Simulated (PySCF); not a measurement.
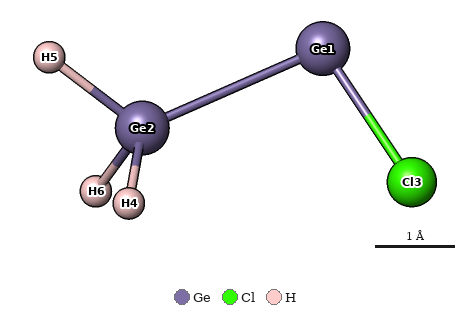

*The structure as given in the input (ball-and-stick view, seen at a tilt; atoms are numbered from 1 in the order of the input). Sticks mark near contacts.*

Ge₂H₃Cl: geometry relaxation

Ge₂H₃Cl, computed with PBE0-D3(BJ)/def2-SVP geometry optimisation, gas phase (PySCF 2.14.0).

### Input file
```
{"job": {"xc": "PBE0", "basis": "def2-SVP", "d3": "d3bj", "grid": 2, "kind": "geom", "shake": 0.01}, "charge": 0, "multiplicity": 1}
Ge     1.568708    -1.253123     0.477160
Ge    -0.071447     0.585152    -0.240893
Cl     0.088207    -2.617244     1.214074
H     -1.326563     0.791244     0.519761
H      0.400826     2.022131    -0.352307
H     -0.638690     0.439835    -1.640886
```

The first line tells a small driver script what to run in PySCF; the rest is the geometry in Å.

Run on 1 CPU thread, shared host.

Launched with:
```bash
OMP_NUM_THREADS=1 python <driver script> task.json out
```

### The program's output
```
step   0  E = -4614.68154507  max force = 0.018888
step   1  E = -4614.68952321  max force = 0.006211
step   2  E = -4614.68999602  max force = 0.003144
step   3  E = -4614.69015052  max force = 0.000516
step   4  E = -4614.69017164  max force = 0.000375
step   5  E = -4614.69031116  max force = 0.001824
step   6  E = -4614.69021952  max force = 0.002728
step   7  E = -4614.69037128  max force = 0.001318
step   8  E = -4614.69040151  max force = 0.000489
step   9  E = -4614.69042098  max force = 0.000257
step  10  E = -4614.69042933  max force = 0.000286
optimisation converged
```

### Trajectory as extended XYZ (Å, eV, eV/Å), 11 frames, from step=0 to step=10
```
6
Properties=species:S:1:pos:R:3:forces:R:3 step=0 energy=-125571.88088
Ge    1.5687   -1.2531    0.4772    0.4202   0.7791  -0.3824
Ge   -0.0714    0.5851   -0.2409    0.4748  -0.0881  -0.2943
Cl    0.0882   -2.6172    1.2141   -0.5922  -0.4829   0.2599
H    -1.3266    0.7912    0.5198   -0.9713  -0.1906   0.9606
H     0.4008    2.0221   -0.3523    0.6867   0.4719   0.1181
H    -0.6387    0.4398   -1.6409   -0.0182  -0.4894  -0.6619
6
Properties=species:S:1:pos:R:3:forces:R:3 step=1 energy=-125572.09798
Ge    1.5690   -1.1637    0.4363   -0.0949  -0.0086   0.0180
Ge   -0.0990    0.6057   -0.2506   -0.2076   0.3194  -0.1924
Cl    0.0381   -2.5635    1.1879    0.0578   0.0580  -0.0415
H    -1.3673    0.7158    0.6232    0.0622  -0.1071   0.0802
H     0.4963    2.0411   -0.3268    0.0748  -0.1512   0.0431
H    -0.6161    0.3326   -1.6931    0.1076  -0.1104   0.0925
6
Properties=species:S:1:pos:R:3:forces:R:3 step=2 energy=-125572.11084
Ge    1.5606   -1.1396    0.4348    0.0012  -0.0147   0.0158
Ge   -0.1085    0.6158   -0.2537   -0.1335   0.1617  -0.0651
Cl    0.0320   -2.5449    1.1684    0.0075   0.0044  -0.0129
H    -1.3617    0.6993    0.6431    0.0451  -0.0510   0.0316
H     0.5062    2.0353   -0.3285    0.0404  -0.0387   0.0122
H    -0.6075    0.3021   -1.6872    0.0393  -0.0616   0.0184
6
Properties=species:S:1:pos:R:3:forces:R:3 step=3 energy=-125572.11505
Ge    1.5573   -1.1172    0.4440    0.0265   0.0067   0.0088
Ge   -0.1190    0.6294   -0.2560    0.0048   0.0013   0.0068
Cl    0.0288   -2.5375    1.1447   -0.0171  -0.0143  -0.0016
H    -1.3538    0.6894    0.6639    0.0040   0.0035   0.0029
H     0.5109    2.0385   -0.3401   -0.0101   0.0088  -0.0122
H    -0.6031    0.2653   -1.6797   -0.0082  -0.0060  -0.0048
6
Properties=species:S:1:pos:R:3:forces:R:3 step=4 energy=-125572.11562
Ge    1.5600   -1.1110    0.4542    0.0142   0.0086   0.0101
Ge   -0.1189    0.6313   -0.2551    0.0193  -0.0146   0.0054
Cl    0.0282   -2.5390    1.1345   -0.0117  -0.0075  -0.0043
H    -1.3504    0.6924    0.6688   -0.0003   0.0069   0.0026
H     0.5068    2.0415   -0.3510   -0.0113   0.0083  -0.0119
H    -0.6047    0.2528   -1.6745   -0.0101  -0.0017  -0.0020
6
Properties=species:S:1:pos:R:3:forces:R:3 step=5 energy=-125572.11942
Ge    1.5803   -1.0462    0.5731   -0.0680   0.0032   0.0171
Ge   -0.1122    0.6433   -0.2459    0.0724  -0.0938  -0.0197
Cl    0.0244   -2.5484    1.0222    0.0441   0.0451  -0.0309
H    -1.3150    0.7375    0.7113   -0.0238   0.0215   0.0080
H     0.4662    2.0582   -0.4723   -0.0053  -0.0018   0.0059
H    -0.6226    0.1236   -1.6115   -0.0194   0.0258   0.0196
6
Properties=species:S:1:pos:R:3:forces:R:3 step=6 energy=-125572.11693
Ge    1.5813   -0.9602    0.7405   -0.1153  -0.0137  -0.0109
Ge   -0.1077    0.6503   -0.2334    0.0770  -0.1403  -0.0630
Cl    0.0524   -2.5574    0.8479    0.0868   0.0640   0.0195
H    -1.2783    0.8168    0.7548   -0.0336   0.0263   0.0093
H     0.4242    2.0478   -0.6206    0.0095   0.0022   0.0267
H    -0.6509   -0.0294   -1.5125   -0.0245   0.0614   0.0184
6
Properties=species:S:1:pos:R:3:forces:R:3 step=7 energy=-125572.12106
Ge    1.5829   -1.0004    0.6613   -0.0602  -0.0011   0.0072
Ge   -0.1095    0.6422   -0.2416    0.0360  -0.0678  -0.0291
Cl    0.0422   -2.5590    0.9369    0.0504   0.0452  -0.0074
H    -1.2971    0.7808    0.7318   -0.0149   0.0068   0.0041
H     0.4472    2.0516   -0.5441    0.0075  -0.0061   0.0114
H    -0.6447    0.0527   -1.5674   -0.0188   0.0230   0.0138
6
Properties=species:S:1:pos:R:3:forces:R:3 step=8 energy=-125572.12188
Ge    1.5833   -0.9971    0.6583   -0.0217   0.0056   0.0080
Ge   -0.1120    0.6367   -0.2453    0.0114  -0.0251  -0.0183
Cl    0.0526   -2.5588    0.9465    0.0210   0.0119  -0.0035
H    -1.3008    0.7778    0.7276   -0.0050  -0.0008   0.0024
H     0.4505    2.0465   -0.5350    0.0063  -0.0026   0.0032
H    -0.6526    0.0630   -1.5752   -0.0120   0.0110   0.0083
6
Properties=species:S:1:pos:R:3:forces:R:3 step=9 energy=-125572.12241
Ge    1.5830   -0.9802    0.6787    0.0116   0.0092   0.0058
Ge   -0.1159    0.6314   -0.2497   -0.0103   0.0132  -0.0059
Cl    0.0740   -2.5643    0.9386   -0.0051  -0.0130   0.0041
H    -1.3011    0.7850    0.7271    0.0039  -0.0065   0.0011
H     0.4495    2.0392   -0.5447    0.0046  -0.0019  -0.0031
H    -0.6685    0.0570   -1.5730   -0.0047  -0.0011  -0.0020
6
Properties=species:S:1:pos:R:3:forces:R:3 step=10 energy=-125572.12264
Ge    1.5823   -0.9674    0.6966    0.0141   0.0070   0.0032
Ge   -0.1185    0.6298   -0.2527   -0.0113   0.0147  -0.0020
Cl    0.0874   -2.5685    0.9318   -0.0088  -0.0132   0.0059
H    -1.2997    0.7915    0.7279    0.0044  -0.0048   0.0006
H     0.4476    2.0353   -0.5577    0.0024  -0.0006  -0.0044
H    -0.6780    0.0473   -1.5691   -0.0009  -0.0030  -0.0033
```

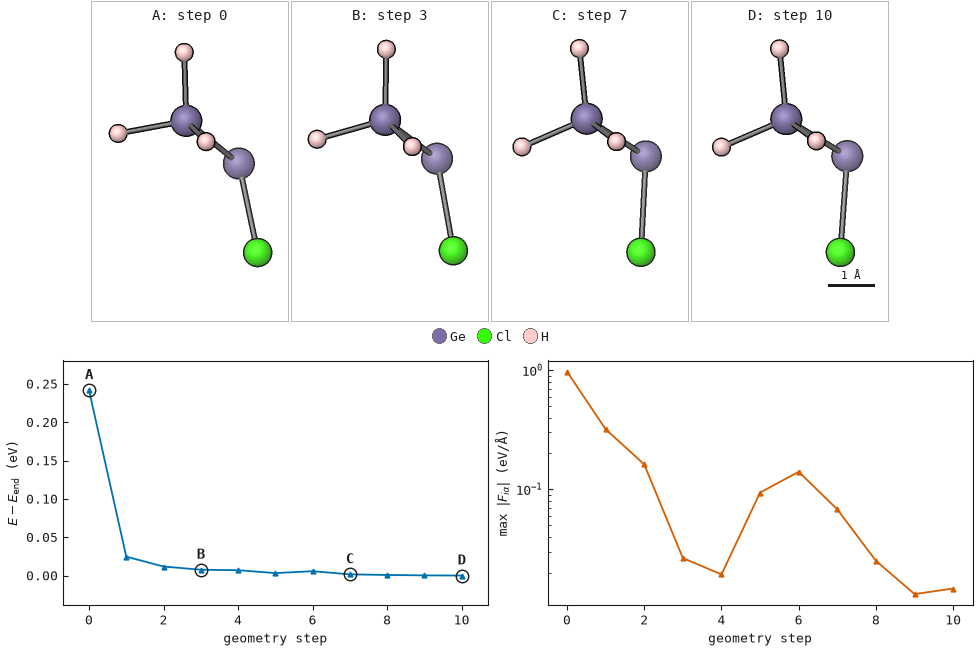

*Frames of the relaxation (ball-and-stick view, seen at a tilt) above the curves, on which the letters mark them (steps are counted from 0).*

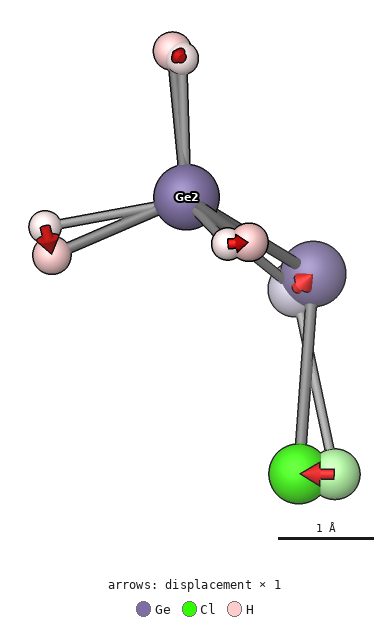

*Start (faint) and end (solid) with the displacements as red arrows, at true length (ball-and-stick view, seen at a tilt). The two geometries are laid on each other by the best rigid fit.*

The largest move after the best rigid fit is that of Cl3, 0.38 Å. Largest moves by element: Cl 0.38 Å, H 0.33 Å, Ge 0.30 Å. Distances before and after: Ge2–H4 1.482 → 1.544 Å, Ge1–Cl3 2.144 → 2.203 Å, Ge1–Ge2 2.566 → 2.519 Å, Ge2–H5 1.517 → 1.546 Å. Among the angles that change: H5–Ge2–H6 98.0° → 107.9°, Ge1–Ge2–H4 119.8° → 110.1°, H4–Ge2–H5 99.8° → 108.1°. The energy falls by 0.242 eV in 10 geometry steps. The largest force component goes from 0.97 to 0.015 eV/Å. (Atoms are counted from 1 in the order of the input.)

### Key numbers

```json
{"quantity": "outcome", "value": "converged"}
{"quantity": "total energy", "value": "−4614.690429 hartree"}
{"quantity": "dipole moment", "value": "1.52 D"}
{"quantity": "point group", "value": "C1"}
{"quantity": "wall time", "value": "99 s"}
{"quantity": "peak memory", "value": "0.49 GiB"}
```

Hardware used: one thread of Intel Xeon Platinum 8259CL. The machine was shared with other jobs.
